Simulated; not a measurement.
# HfO2 (cubic fluorite): levels of theory, part 2 of 2

The task, for HfO2 (cubic fluorite): compare levels of theory.

unnamed code; DFT PBE, scalar-relativistic, plane waves, PAW, and further levels as typed in the inputs. The steps go on from the part before.

### Step 10. Single point

input.yaml

```yaml
crystal:
  lattice:
    - [0.0, 2.635, 2.635]
    - [2.635, 0.0, 2.635]
    - [2.635, 2.635, 0.0]
  atoms:
    - { symbol: Hf, position: [0.0, 0.0, 0.0] }
    - { symbol: O, position: [0.25, 0.25, 0.25] }
    - { symbol: O, position: [0.75, 0.75, 0.75] }
scf:
  occupations: { method: fixed }
output:
  stress: true
hamiltonian:
  xc: hse06
basis:
  ecutwfc: 560
kpoints:
  mp_grid: { grid: [4, 4, 4] }
```

Command:

```console
dft run input.yaml --threads 4 --pin off --max-ram 8192MiB --backend cpu --events-out ev --progress --plain --runs-dir out
```

Log (excerpt; [...] marks lines left out):

```text
Warning: output.stress: scf.convergence.dr2_threshold = 1e-7 eV (the SCF's general default) is looser than the 3e-10 eV advised for a printed stress (1e-10 eV for each atom of the cell: 3). What an SCF threshold leaves in a stress goes as its square root, and in the free energy as the [...]
Warning: output.stress: scf.exx.energy_threshold = 1e-6 eV is looser than the 3e-8 eV advised for a stress under a hybrid functional (1e-8 eV for each atom of the cell: 3). Every SCF of the exchange loop can meet its threshold on dr2 while the loop round them stops early: no threshold on [...]
Warning: RAYON_NUM_THREADS=4 ignored (pool sized by the plan → 4); use --threads N
[...]
Pseudopotentials: kind: paw
Pseudopotential: Hf, paw, valence charge 26, recommended cutoff 420 eV (normal), Hf.paw
Pseudopotential: O, paw, valence charge 6, recommended cutoff 420 eV (normal), O.paw
Functional definition: HSE06
[...]
davidson cushion auto → on  (no smearing: the cushion is to keep the highest requested band from converging to the state above it; pin scf.eigensolver.cushion to override)
Crystal: 3 atoms, lattice volume = 36.591 Å³
Basis set: ecut = 560 eV, 1067 PW (Γ)
[...]
hybrid outer 3: dexx = +2.163e-9 eV, tail = 1.75e-9 eV, Δε = 1.20e-4 eV (about 2.07e-5 eV left of the loop's levels)
hybrid SCF converged: 3 outer / 14 inner (+2 warm-up), last move |dexx| = 2.16e-9 eV, tail = 1.75e-9 eV
Stability not checked: this state was not tested for a lower state beside it, because the functional holds exact exchange (a hybrid, or Hartree-Fock), whose exchange loop this test does not read (fock_operator; see scf.lower_state_search)
Free energy (F): -16861.252311 eV
Frozen-core exchange: fock
[...]
E sigma→0 (E₀):  -16861.252311 eV
Fermi energy:    12.820775 eV
[...]
--- Stress (GPa, compression-positive) ---
      -26.058864       0.000000       0.000000
       -0.000000     -26.058864       0.000000
       -0.000000       0.000000     -26.058864
  P = ⅓ Tr σ = -26.0589 GPa (-260.589 kbar)
--- Band table (eV; the first three rows and the last of 8) ---
  k-point 0: bands = ["-51.5475", "-18.5990", "-18.5990", "-18.5990", "-6.9352", "-4.5066", "-1.5196", "-1.5196", "-1.5196", "-1.4783", "-1.4783", "-1.4783", "-1.2737", "7.7439", "7.7439", "7.7439", "12.2010", "12.2010", "12.2010", "18.0410"]
[...]
  guard bands above this table: 3 of the run's 23 bands. The solve was not asked for them (output.publish_guard_bands: true or output.eigenvalues: true publishes all)
```

It took 18 s on 4 threads of AMD EPYC, shared host; peak memory 0.83 GiB.

### Step 11. Single point

input.yaml, as its differences from that of step 10:

```diff
@@ -2,5 +2,5 @@
   lattice:
-    - [0.0, 2.635, 2.635]
-    - [2.635, 0.0, 2.635]
-    - [2.635, 2.635, 0.0]
+    - [0.0, 2.67, 2.67]
+    - [2.67, 0.0, 2.67]
+    - [2.67, 2.67, 0.0]
   atoms:
@@ -13,2 +13,6 @@
   stress: true
+  write_density: true
+  write_potential: true
+  elf: true
+  volumetric_format: npy
 hamiltonian:
```

Command:

```console
dft run input.yaml --threads 4 --pin off --max-ram 8192MiB --backend cpu --events-out ev --progress --plain --runs-dir out
```

Log:

```text
Warning: output.stress: scf.convergence.dr2_threshold = 1e-7 eV (the SCF's general default) is looser than the 3e-10 eV advised for a printed stress (1e-10 eV for each atom of the cell: 3). What an SCF threshold leaves in a stress goes as its square root, and in the free energy as the threshold itself, and one threshold admits the most on a small cell: of the crystals measured, under no hybrid functional and no lock of the moments, on runs that ended without the residual-converged pass, on stresses that held no estimate of that error, the worst erred by over 100 MPa in a component at 1e-7 eV an atom and by under 5 at 1e-10. Set scf.convergence.dr2_threshold to 3e-10 eV or tighter. The threshold is an SCF's pass mark: one that does not reach it within its budget of iterations ends unconverged, or closes short of it on a stop that the run arms, and scf.convergence.dr2_threshold's page says what that costs each kind of run
Warning: output.stress: scf.exx.energy_threshold = 1e-6 eV is looser than the 3e-8 eV advised for a stress under a hybrid functional (1e-8 eV for each atom of the cell: 3). Every SCF of the exchange loop can meet its threshold on dr2 while the loop round them stops early: no threshold on dr2 bounds what that leaves in the stress. Set scf.exx.energy_threshold to 3e-8 eV or tighter. The threshold is the loop's pass mark: a loop that does not reach it within its budget of cycles ends unconverged, and scf.exx.energy_threshold's page has the law
Warning: RAYON_NUM_THREADS=4 ignored (pool sized by the plan → 4); use --threads N
Engine: dft, x86_64-unknown-linux-gnu
[... 4 set-up lines as earlier in the session ...]
  parameter a = 0.25
  parameter omega = 0.11/bohr
  exchange = pbe_x - a*pbe_x_sr(omega) + a*exact_x_sr(omega)
  correlation = pbe_c
davidson cushion auto → on  (no smearing: the cushion is to keep the highest requested band from converging to the state above it; pin scf.eigensolver.cushion to override)
Crystal: 3 atoms, lattice volume = 38.068 Å³
Basis set: ecut = 560 eV, 1139 PW (Γ)
Bands: 23, of which v1, the nominal top of the filled ones, is band 19 counted from 1 (18 counted from 0)
[... 1 set-up line as earlier in the session ...]
Space group: Fm-3m (ITA 225), of the structure as read, at distance tolerance 3.4e-5 Å
k-points: 8 of 64
Non-local potential: Hf, projectors of the file, l = 0: 3, l = 1: 2, l = 2: 2, l = 3: 3
Non-local potential: O, projectors of the file, l = 0: 2, l = 1: 2, l = 2: 1
PAW form: soft (Blöchl's): semilocal exchange-correlation on the pseudo side does not see the compensation charge
PAW frozen core: Hf, regenerated for the run's functional, and the local potential with it (the file was generated under x = pbe(κ = 0.804, μ = 0.2195149727645171), c = pbe(β = 0.06672455060314922))
PAW frozen core: O, regenerated for the run's functional, and the local potential with it (the file was generated under x = pbe(κ = 0.804, μ = 0.2195149727645171), c = pbe(β = 0.06672455060314922))
PAW one-centre angular grid: Hf, 590 points (default); XC on 64 Gauss nodes
PAW one-centre angular grid: O, 110 points (default); XC on 96 Gauss nodes
Initial density: superposition of atomic densities (neutral atoms: chi_scale 0, normalization atom), corrected by the library's trained network
Initial wavefunctions: pseudopotential atomic-orbital guess
Functional: x = pbe(κ = 0.804, μ = 0.2195149727645171), c = pbe(β = 0.06672455060314922), warm-up for x = pbe(κ = 0.804, μ = 0.2195149727645171) + 0.25 (exact − pbe) at short range (hse, ω = 0.20786987370883472 Å⁻¹), c = pbe(β = 0.06672455060314922); HSE06 as pw.x's `hse` composes it (authors' and Libxc's form: `xc: wpbeh`)
SCF iter   1: F=—  HF=-16860.978129 eV  |F-HF|=—  |Δ(HF+E_count)|=         —  Δρ=2.33e-3  dr2=1.04e-3  ethr=1.77e-3  ⟨swp⟩=2.0  Hψ=1176  notcnv=0
preconditioner: auto → none  [insulator: Δε(μ)=3.405 eV  Ē_g=17.591 eV  n_scr=14 (ndim 8)  ℏωp=36.1 eV  f_vac=0.081]
SCF iter   2: F=-16860.978559 eV  HF=-16860.978929 eV  |F-HF|=3.70e-4  |Δ(HF+E_count)|=   8.00e-4  Δρ=1.53e-3  dr2=6.31e-4  ethr=2.73e-6  ⟨swp⟩=4.2  Hψ=553  notcnv=0  defer=1
SCF 1 stopped early in 2 iterations: F = -16860.978559 eV  dr2 = 6.31e-4
Initial density: handed on by an earlier stage of this run
Initial wavefunctions: those handed on with the density
Functional: x = pbe(κ = 0.804, μ = 0.2195149727645171) + 0.25 (exact − pbe) at short range (hse, ω = 0.20786987370883472 Å⁻¹), c = pbe(β = 0.06672455060314922); HSE06 as pw.x's `hse` composes it (authors' and Libxc's form: `xc: wpbeh`)
Exchange kernel: α = 0.2500, screened, ω = 0.2079 Å⁻¹, Wigner–Seitz truncation, v(0) = 1017.4432 eV·Å³, q-mesh 4×4×4, nearest image of the exchange supercell L = 15.10 Å, pair-density grid 18×18×18, without the augmentation charges, whose exchange is taken in its separable form by FFT convolution over the k-point mesh (sized by the pseudopotential files, 24×24×24 at the most), smooth part of the exact exchange by density-matrix convolution
Frozen-core exchange: fock
SCF iter   1: F=—  HF=-16861.028276 eV  |F-HF|=—  |Δ(HF+E_count)|=         —  Δρ=1.12e-2  dr2=6.09e-2  ethr=1.66e-5  ⟨swp⟩=6.9  Hψ=819  notcnv=0
preconditioner: auto → none  [insulator: Δε(μ)=5.090 eV  Ē_g=21.050 eV  n_scr=14 (ndim 8)  ℏωp=36.1 eV  f_vac=0.081]
SCF iter   2: F=—  HF=-16860.970404 eV  |F-HF|=—  |Δ(HF+E_count)|=   5.79e-2  Δρ=8.35e-3  dr2=1.68e-2  ethr=1.66e-5  ⟨swp⟩=4.0  Hψ=703  notcnv=0
SCF iter   3: F=—  HF=-16860.966102 eV  |F-HF|=—  |Δ(HF+E_count)|=   4.30e-3  Δρ=2.19e-3  dr2=4.04e-3  ethr=1.66e-5  ⟨swp⟩=3.2  Hψ=569  notcnv=0
SCF iter   4: F=—  HF=-16860.986762 eV  |F-HF|=—  |Δ(HF+E_count)|=   2.07e-2  Δρ=1.93e-3  dr2=1.80e-3  ethr=4.49e-6  ⟨swp⟩=4.0  Hψ=644  notcnv=0
iter 5 solved again at ethr=1.46e-7 eV; its pass at ethr=4.49e-6 eV (dr2=5.57e-5 eV) is discarded
SCF iter   5: F=—  HF=-16860.985746 eV  |F-HF|=—  |Δ(HF+E_count)|=   1.02e-3  Δρ=6.12e-4  dr2=7.82e-5  ethr=1.46e-7  ⟨swp⟩=3.0  Hψ=931  notcnv=0
SCF iter   6: F=-16860.985956 eV  HF=-16860.985968 eV  |F-HF|=1.22e-5  |Δ(HF+E_count)|=   2.22e-4  Δρ=2.80e-4  dr2=2.27e-5  ethr=1.41e-7  ⟨swp⟩=3.1  Hψ=549  notcnv=0
SCF 2 stopped early in 6 iterations: F = -16860.985956 eV  dr2 = 2.27e-5
hybrid outer 1: dexx = +2.279e-2 eV, tail = 8.50e-4 eV
Exchange kernel: α = 0.2500, screened, ω = 0.2079 Å⁻¹, Wigner–Seitz truncation, v(0) = 1017.4432 eV·Å³, q-mesh 4×4×4, nearest image of the exchange supercell L = 15.10 Å, pair-density grid 18×18×18, without the augmentation charges, whose exchange is taken in its separable form by FFT convolution over the k-point mesh (sized by the pseudopotential files, 24×24×24 at the most), smooth part of the exact exchange by density-matrix convolution
Frozen-core exchange: fock
SCF iter   1: F=—  HF=-16860.985233 eV  |F-HF|=—  |Δ(HF+E_count)|=         —  Δρ=1.55e-4  dr2=2.94e-6  ethr=1.12e-5  ⟨swp⟩=2.0  Hψ=408  notcnv=0
preconditioner: auto → none  [insulator: Δε(μ)=4.912 eV  Ē_g=20.804 eV  n_scr=14 (ndim 8)  ℏωp=36.1 eV  f_vac=0.082]
SCF iter   2: F=—  HF=-16860.985246 eV  |F-HF|=—  |Δ(HF+E_count)|=   1.31e-5  Δρ=6.31e-5  dr2=6.11e-7  ethr=6.55e-9  ⟨swp⟩=4.4  Hψ=692  notcnv=0
SCF iter   3: F=—  HF=-16860.985246 eV  |F-HF|=—  |Δ(HF+E_count)|=   3.28e-8  Δρ=2.79e-5  dr2=1.02e-7  ethr=1.09e-9  ⟨swp⟩=3.0  Hψ=430  notcnv=0
SCF iter   4: F=—  HF=-16860.985247 eV  |F-HF|=—  |Δ(HF+E_count)|=   5.88e-7  Δρ=6.68e-6  dr2=1.01e-8  ethr=1.46e-10  ⟨swp⟩=4.0  Hψ=640  notcnv=0
SCF iter   5: F=-16860.985247 eV  HF=-16860.985247 eV  |F-HF|=7.28e-12  |Δ(HF+E_count)|=   5.14e-9  Δρ=4.93e-7  dr2=2.66e-10  ethr=2.59e-11  ⟨swp⟩=3.0  Hψ=559  notcnv=0
SCF 3 converged in 5 iterations: F = -16860.985247 eV  dr2 = 2.66e-10
  Residual-converged pass: ⟨swp⟩=2.1  Hψ=370  notcnv=0  max |occ|·‖R‖ = 2.0e-6 eV (tolerance 2.4e-6 eV)  dr2=2.67e-10  dr2_onsite=1.73e-11  max |Δocc| = 0.0e0
hybrid outer 2: dexx = +3.465e-6 eV, tail = 2.05e-7 eV, Δε = 7.09e-3 eV (about 2.85e-4 eV left of the loop's levels)
Exchange kernel: α = 0.2500, screened, ω = 0.2079 Å⁻¹, Wigner–Seitz truncation, v(0) = 1017.4432 eV·Å³, q-mesh 4×4×4, nearest image of the exchange supercell L = 15.10 Å, pair-density grid 18×18×18, without the augmentation charges, whose exchange is taken in its separable form by FFT convolution over the k-point mesh (sized by the pseudopotential files, 24×24×24 at the most), smooth part of the exact exchange by density-matrix convolution
Frozen-core exchange: fock
SCF iter   1: F=—  HF=-16860.985247 eV  |F-HF|=—  |Δ(HF+E_count)|=         —  Δρ=5.96e-6  dr2=6.85e-9  ethr=2.69e-9  ⟨swp⟩=3.0  Hψ=420  notcnv=0
preconditioner: auto → none  [insulator: Δε(μ)=4.912 eV  Ē_g=20.806 eV  n_scr=14 (ndim 8)  ℏωp=36.1 eV  f_vac=0.082]
SCF iter   2: F=-16860.985247 eV  HF=-16860.985247 eV  |F-HF|=1.60e-10  |Δ(HF+E_count)|=  5.02e-10  Δρ=1.65e-6  dr2=6.15e-10  ethr=1.70e-11  ⟨swp⟩=4.0  Hψ=612  notcnv=0
SCF 4 converged in 2 iterations: F = -16860.985247 eV  dr2 = 6.15e-10
  Residual-converged pass: ⟨swp⟩=2.4  Hψ=363  notcnv=0  max |occ|·‖R‖ = 2.3e-6 eV (tolerance 2.4e-6 eV)  dr2=6.24e-10  dr2_onsite=1.04e-10  max |Δocc| = 0.0e0
hybrid outer 3: dexx = +2.166e-9 eV, tail = 1.76e-9 eV, Δε = 1.22e-4 eV (about 2.14e-5 eV left of the loop's levels)
hybrid SCF converged: 3 outer / 13 inner (+2 warm-up), last move |dexx| = 2.17e-9 eV, tail = 1.76e-9 eV
Stability not checked: this state was not tested for a lower state beside it, because the functional holds exact exchange (a hybrid, or Hartree-Fock), whose exchange loop this test does not read (fock_operator; see scf.lower_state_search)
Free energy (F): -16860.985247 eV
Frozen-core exchange: fock
Harris-Foulkes:  -16860.985247 eV  (|F-HF|=1.60e-10)
Internal energy: -16860.985247 eV  (E = F + TS)
E sigma→0 (E₀):  -16860.985247 eV
Fermi energy:    12.126990 eV
--- Per-component energies (eV) ---
  E_band       = -168.272287
  E_kinetic    = 756.274185
  E_local      = -6163.667636  (includes V_loc(G=0)·N_el)
  E_nonlocal   = -1166.242424
  E_hartree    = 2785.761054
  E_xc         = -351.769733
  E_vxc        = -355.500624  (∫ρ·V_xc dr)
  E_exx        = -153.434009  (= α·E_x^exact, valence–valence)
  E_paw        = -7164.628680  (= ΣΔE_a)
  E_vpaw       = 1496.209682  (= ΣTr[D̂ρ^β])
  E_aug_tail   = 0.001218  (compensation charges beyond the density's cutoff)
  E_ewald      = -5404.377925
  E_core_change = 1.098702  (= ΣΔE_core)
  E_smearing   = -0.000000  (= −TS)
  E_closure    = 0.000001  (closes the sum)
  Σ components = -16860.985247   (vs F -16860.985247, Δ=-3.64e-12)
--- Stress (GPa, compression-positive) ---
      -31.621271      -0.000000      -0.000000
       -0.000000     -31.621271      -0.000000
        0.000000       0.000000     -31.621271
  P = ⅓ Tr σ = -31.6213 GPa (-316.213 kbar)
--- Band table (eV; the first three rows and the last of 8) ---
  k-point 0: bands = ["-52.4706", "-19.5016", "-19.5016", "-19.5016", "-7.4039", "-5.1429", "-2.4619", "-2.4619", "-2.4619", "-2.4248", "-2.4248", "-2.4248", "-2.2307", "7.2755", "7.2755", "7.2755", "11.5250", "11.5250", "11.5250", "17.2202"]
  k-point 1: bands = ["-52.4672", "-19.6366", "-19.5184", "-19.5184", "-6.8748", "-5.4526", "-2.4575", "-2.4575", "-2.4505", "-2.4318", "-2.4318", "-2.4246", "-2.3328", "7.7546", "7.7546", "8.4289", "10.1511", "10.8281", "10.8281", "17.7615"]
  k-point 2: bands = ["-52.4638", "-19.7656", "-19.5352", "-19.5352", "-6.3551", "-5.7040", "-2.4551", "-2.4551", "-2.4465", "-2.4363", "-2.4363", "-2.4244", "-2.3856", "8.2762", "8.2762", "9.0657", "9.5376", "10.3073", "10.3073", "17.8098"]
  k-point 7: bands = ["-52.4615", "-19.6814", "-19.6814", "-19.5831", "-5.8955", "-5.8955", "-2.4499", "-2.4458", "-2.4386", "-2.4381", "-2.4381", "-2.4280", "-2.4280", "7.1158", "7.4569", "9.6707", "9.6707", "10.8557", "11.9462", "17.9454"]
  guard bands above this table: 3 of the run's 23 bands. The solve was not asked for them (output.publish_guard_bands: true or output.eigenvalues: true publishes all)
```

Wall time 21 s (4 threads of AMD EPYC, shared host); peak memory 0.83 GiB.

The maps below are laid out on this run's own conventional cell (a, b, c = 5.340, 5.340, 5.340 Å).

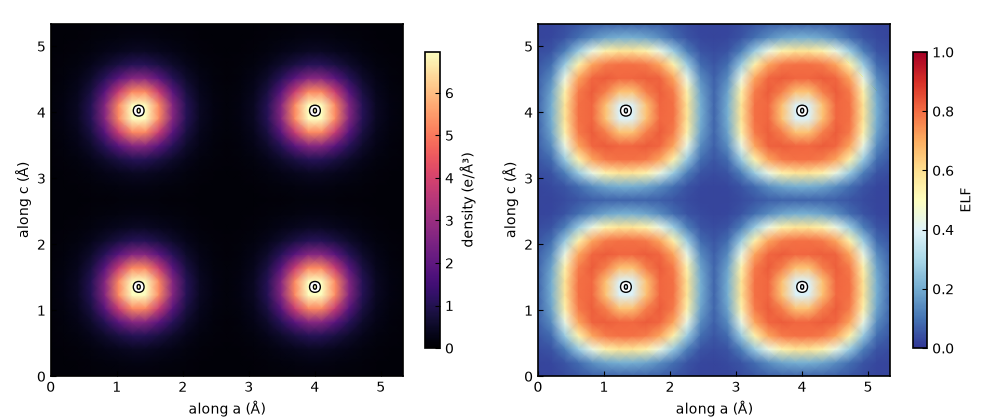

Density (left) and ELF (right) in a lattice plane of the grid's cell (edges 5.34 and 5.34 Å, at 0.250 of the third edge), which holds O. Only atoms in the plane are labelled. Both are smooth fields of the valence electrons: close to the nuclei they are not physical.

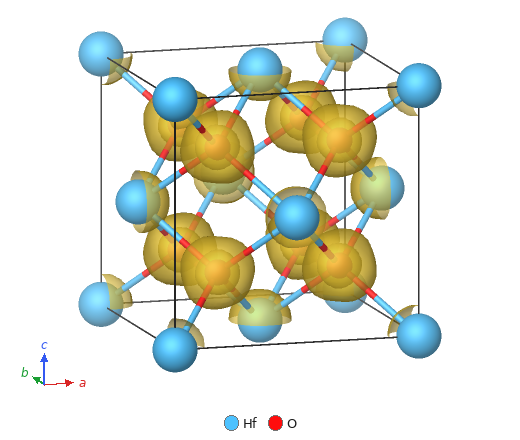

Surface of ELF = 0.78, drawn in one cell.

Maxima of ELF outside the ion cores: 0.84 in the shell around O, 0.7 Å from O.

### Step 12. Results

What follows sums up all 2 parts.

| step | level | k mesh | volume (Å³/atom) | pressure (GPa) | energy above the lowest (meV/atom) | gap on the mesh (eV) | time |
| --- | --- | --- | --- | --- | --- | --- | --- |
| 2 | PBE | 6×6×6 | 11.05 | -0.4 | 0.0 | 3.74 | 1.5 s |
| 3 | PBE | 6×6×6 | 11.72 | -13.0 | 29.1 | n/a | 1.1 s |
| 4 | PBE | 6×6×6 | 12.20 | -19.9 | 78.8 | n/a | 1.1 s |
| 5 | PBE | 6×6×6 | 12.69 | -25.6 | 149.0 | 3.39 | 1.5 s |
| 6 | LDA | 6×6×6 | 12.20 | -31.9 | n/a | n/a | 1.3 s |
| 7 | PBEsol | 6×6×6 | 12.20 | -26.4 | n/a | n/a | 1.3 s |
| 8 | r2SCAN | 6×6×6 | 12.20 | -25.8 | n/a | 3.96 | 3.3 s |
| 9 | HSE06 | 4×4×4 | 11.05 | -6.7 | 0.0 | 5.34 | 17 s |
| 10 | HSE06 | 4×4×4 | 12.20 | -26.1 | 123.1 | 5.04 | 18 s |
| 11 | HSE06 | 4×4×4 | 12.69 | -31.6 | 212.1 | 4.91 | 21 s |

Energies compare only among runs of one formula, size, charge, level and basis; each such set counts from its lowest member.

In words: Spin-orbit coupling is left out, which matters for the bands of Hf.
